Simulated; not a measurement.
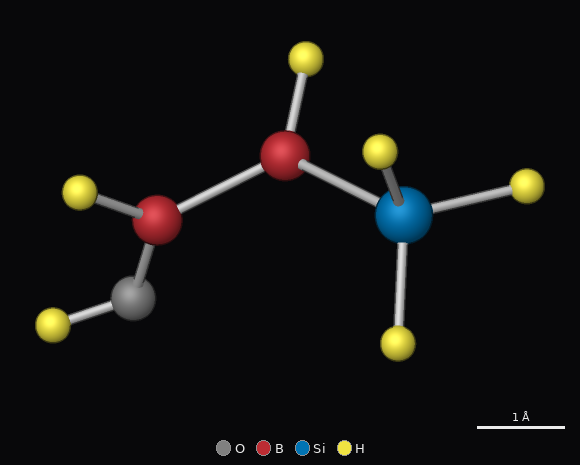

This is the input geometry for a relaxation of B2SiH6O. Style: ball-and-stick. Shown at a tilt.

The start comes from PBE-D4/def2-SVP.

Computed with an electronic-structure code, RKS PBE0-D4/def2-TZVP.

The input:
```yaml
crystal:
  periodic: [false, false, false]
  atoms:
    - {symbol: O, position_ang: [-1.609483, 1.060679, -1.562729]}
    - {symbol: B, position_ang: [-0.715208, 1.168137, -0.537934]}
    - {symbol: B, position_ang: [0.671869, 0.261494, -0.333230]}
    - {symbol: Si, position_ang: [0.767970, -1.408114, 0.802464]}
    - {symbol: H, position_ang: [-2.352343, 1.684727, -1.473738]}
    - {symbol: H, position_ang: [-0.918762, 1.993388, 0.362116]}
    - {symbol: H, position_ang: [1.755188, 0.678107, -0.714193]}
    - {symbol: H, position_ang: [-0.536126, -2.140018, 0.990779]}
    - {symbol: H, position_ang: [1.791284, -2.393923, 0.296349]}
    - {symbol: H, position_ang: [1.228712, -0.955877, 2.172915]}
basis:
  gaussian: {orbitals: def2-TZVP}
hamiltonian: {xc: pbe0, dispersion: d4}
relax: {f_tol: 0.005, max_steps: 150}
```

Command:
```bash
dft run in.yaml --threads 2 --pin off --events-out ev --progress --plain --max-ram 4352MiB
```

### Where does the relaxation end?

H9 moves most after the best rigid fit: 0.75 Å. Largest moves by element: H 0.75 Å, B 0.26 Å, O 0.26 Å, Si 0.09 Å. Among the contacts that change: Si4–H10 1.515 → 1.490 Å, B2–H6 1.238 → 1.215 Å, B3–H7 1.222 → 1.200 Å, O1–H5 0.974 → 0.960 Å. Bond angles that change, for instance: B3–Si4–H9 112.6° → 105.2°, B3–Si4–H10 106.0° → 112.9°, B3–B2–H6 114.2° → 116.4°. Among other motions, groups turn about B3–Si4 by about 35°. Over 28 accepted moves (32 points after the start) the energy falls by 0.84 kcal/mol. The largest force component goes from 0.51 to 0.0041 eV/Å. The line search rejected the trial steps at points 7, 9, 22, 23 of the run, counted from 0.

Step by step:

```json
{"step": "0", "E − E(0), kcal/mol": "0.00", "largest force component, eV/Å": "0.5092", "note": ""}
{"step": "1", "E − E(0), kcal/mol": "-0.63", "largest force component, eV/Å": "0.1608", "note": ""}
{"step": "2", "E − E(0), kcal/mol": "-0.67", "largest force component, eV/Å": "0.1249", "note": ""}
{"step": "3", "E − E(0), kcal/mol": "-0.70", "largest force component, eV/Å": "0.0475", "note": ""}
{"step": "4", "E − E(0), kcal/mol": "-0.71", "largest force component, eV/Å": "0.0181", "note": ""}
{"step": "5", "E − E(0), kcal/mol": "-0.72", "largest force component, eV/Å": "0.0140", "note": ""}
{"step": "6", "E − E(0), kcal/mol": "-0.73", "largest force component, eV/Å": "0.0224", "note": ""}
{"step": "7", "E − E(0), kcal/mol": "-0.72", "largest force component, eV/Å": "0.0880", "note": "rejected"}
{"step": "8", "E − E(0), kcal/mol": "-0.73", "largest force component, eV/Å": "0.0050", "note": ""}
{"step": "9", "E − E(0), kcal/mol": "-0.73", "largest force component, eV/Å": "0.0458", "note": "rejected"}
{"step": "10", "E − E(0), kcal/mol": "-0.73", "largest force component, eV/Å": "0.0081", "note": ""}
{"step": "11", "E − E(0), kcal/mol": "-0.74", "largest force component, eV/Å": "0.0220", "note": ""}
{"step": "12", "E − E(0), kcal/mol": "-0.75", "largest force component, eV/Å": "0.0444", "note": ""}
{"step": "13", "E − E(0), kcal/mol": "-0.75", "largest force component, eV/Å": "0.0397", "note": ""}
{"step": "15", "E − E(0), kcal/mol": "-0.77", "largest force component, eV/Å": "0.0861", "note": ""}
{"step": "16", "E − E(0), kcal/mol": "-0.78", "largest force component, eV/Å": "0.0417", "note": ""}
{"step": "17", "E − E(0), kcal/mol": "-0.79", "largest force component, eV/Å": "0.0288", "note": ""}
{"step": "18", "E − E(0), kcal/mol": "-0.79", "largest force component, eV/Å": "0.0803", "note": ""}
{"step": "19", "E − E(0), kcal/mol": "-0.80", "largest force component, eV/Å": "0.0324", "note": ""}
{"step": "20", "E − E(0), kcal/mol": "-0.81", "largest force component, eV/Å": "0.0397", "note": ""}
{"step": "22", "E − E(0), kcal/mol": "-0.74", "largest force component, eV/Å": "0.1733", "note": "rejected"}
{"step": "23", "E − E(0), kcal/mol": "-0.32", "largest force component, eV/Å": "1.1355", "note": "rejected"}
{"step": "24", "E − E(0), kcal/mol": "-0.82", "largest force component, eV/Å": "0.0095", "note": ""}
{"step": "25", "E − E(0), kcal/mol": "-0.83", "largest force component, eV/Å": "0.0209", "note": ""}
{"step": "26", "E − E(0), kcal/mol": "-0.83", "largest force component, eV/Å": "0.0498", "note": ""}
{"step": "27", "E − E(0), kcal/mol": "-0.83", "largest force component, eV/Å": "0.0244", "note": ""}
{"step": "29", "E − E(0), kcal/mol": "-0.84", "largest force component, eV/Å": "0.0106", "note": ""}
{"step": "30", "E − E(0), kcal/mol": "-0.84", "largest force component, eV/Å": "0.0108", "note": ""}
{"step": "31", "E − E(0), kcal/mol": "-0.84", "largest force component, eV/Å": "0.0067", "note": ""}
{"step": "32", "E − E(0), kcal/mol": "-0.84", "largest force component, eV/Å": "0.0041", "note": ""}
```

Final geometry:

```xyz
10

O    -1.4147    0.9365   -1.6769
B    -0.7298    1.1594   -0.5270
B     0.6923    0.4072   -0.1154
Si    0.7648   -1.3470    0.8681
H    -2.2281    1.4428   -1.7412
H    -1.1848    1.9366    0.2885
H     1.7541    0.9208   -0.3373
H    -0.5354   -1.7986    1.4354
H     1.1880   -2.3525   -0.1537
H     1.7765   -1.3567    1.9623
```

The end point in the same view:

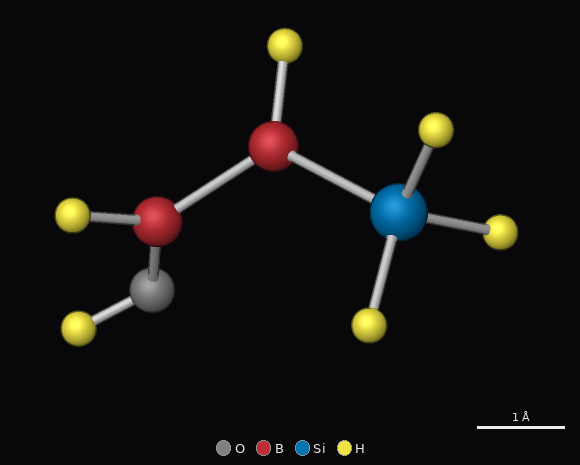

The PBE0-D4/def2-TZVP relaxation behind this (10 atoms in its input) needed 1.9 min on 2 threads of Arm Neoverse V1. The host was shared with other jobs. The program was a development build.
